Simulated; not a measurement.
# Electron bands of PtTe₂

A single layer of PtTe₂ with a hexagonal cell, 2.8 Å from its lowest to its highest nuclei; a = 4.027 Å in the plane. The plot shows bands taken from a PBE calculation with spin–orbit coupling by the program (a plane-wave cutoff of 420 eV and 6 × 6 × 1 k-points). Dots are the computed points. Zero is the top of the valence band.

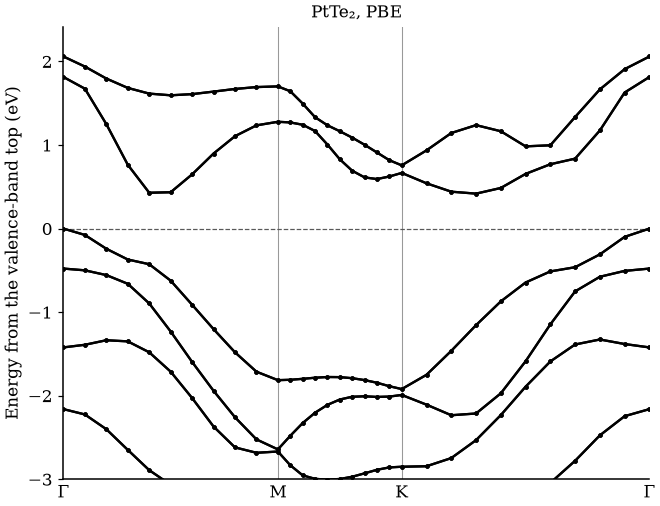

## Exercises

1. Where on the path is the highest filled state?
2. Where is the bottom of the conduction band?
3. Is the gap on this path direct, and how large is it?

## Answers

1. At Γ.
2. Between K and Γ (about 30 % of the way from K). Another minimum, between Γ and M (about 40 % of the way from Γ), lies only 11 meV higher.
3. Indirect, 0.42 eV; the smallest vertical gap is 0.86 eV.

Gaps from PBE tend to fall short of measured ones, often by a third or more.

Cost of the run (SCF and bands, PBE, spin-orbit, Te2Pt, 3 atoms, k-mesh 6×6×1, cutoff 420 eV): 16 s of wall time on 12 threads of Arm Neoverse V2, shared host.
